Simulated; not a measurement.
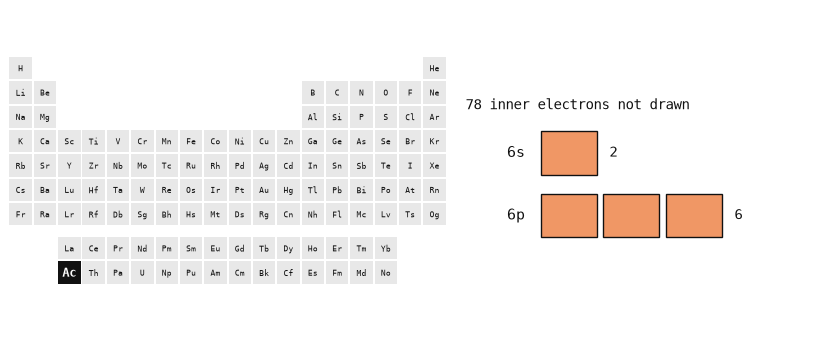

Left, the place of actinium in the periodic table; right, the outer shells as the input fills them: a box for each of the 2l + 1 orbitals, shaded by the share of the shell that is filled, with the electron count at the right.

# Run report: Ac³⁺, atomic calculation

System: Ac³⁺, configuration [Rn].
Method: Dirac Kohn-Sham, LDA (Slater exchange, Perdew-Wang correlation), spin-unpolarised, spherical densities, point nucleus (a radial solver).

### Input
```
Z 89
configuration [Rn]
relativity Dirac
functional lda,pw
spin unpolarised
j_filling energy
nucleus point
c 137.035999084
mesh_step 0.08
max_iterations 90
```

Energies in input and log are in hartree, lengths in bohr.

Hardware: 1 thread of Intel Xeon, 108 GiB of memory available, shared host.

Launched within a batch (the task file carries these settings):
```bash
python <driver script> task.json out
```

### Output
```
Etot None
Ekin None
Encl None
Eh None
Exc None
err None
it 2
```

### Outcome

- outcome: not converged
- SCF iterations: 2

### What went wrong

A numerical setting was moved from its usual value: mesh step h = 0.08. The run did not meet its convergence test in 2 iterations, so its last values are not results.

Time and hardware: the run behind this lasted 0.04 s of wall time on one thread of Intel Xeon 6975P-C. The machine was shared, so the time is rough.
